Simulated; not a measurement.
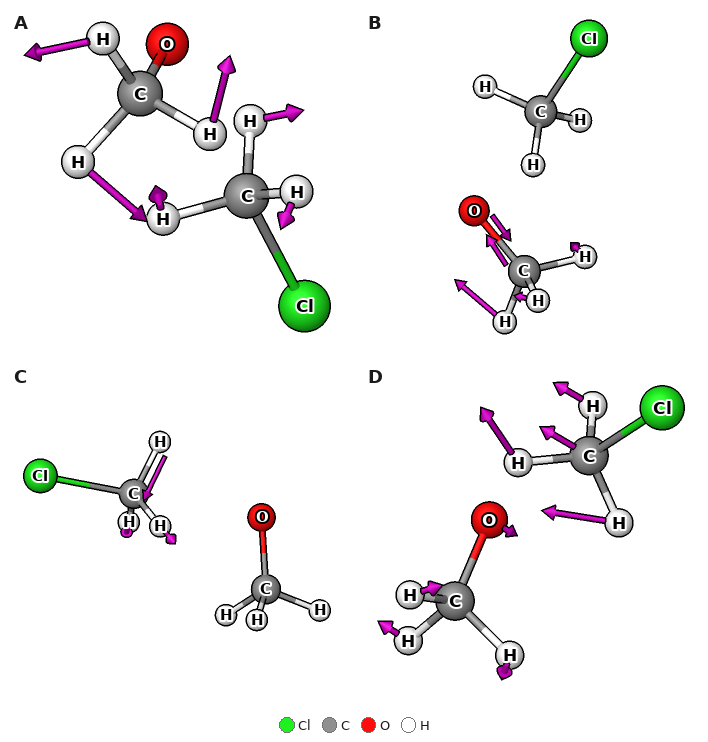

4 normal modes of one molecule or complex, as arrows. State: charge −1, singlet. Harmonic vibrations computed with RKS PBE0-D4/def2-TZVPD at a stationary point of the same level. It is a saddle point of order 2.

Question: Match the panels to the wavenumbers 48i cm⁻¹, 157 cm⁻¹, 1182 cm⁻¹, 3281 cm⁻¹.

Answer: A: 48i cm⁻¹
B: 1182 cm⁻¹, C–O stretching
C: 3281 cm⁻¹, out-of-phase stretching of 3 C–H bonds
D: 157 cm⁻¹

Timing: the PBE0-D4/def2-TZVPD vibrational analysis behind this (10 atoms in its input) took 2 min of wall time on 4 threads (processor not recorded). The program was a development build.
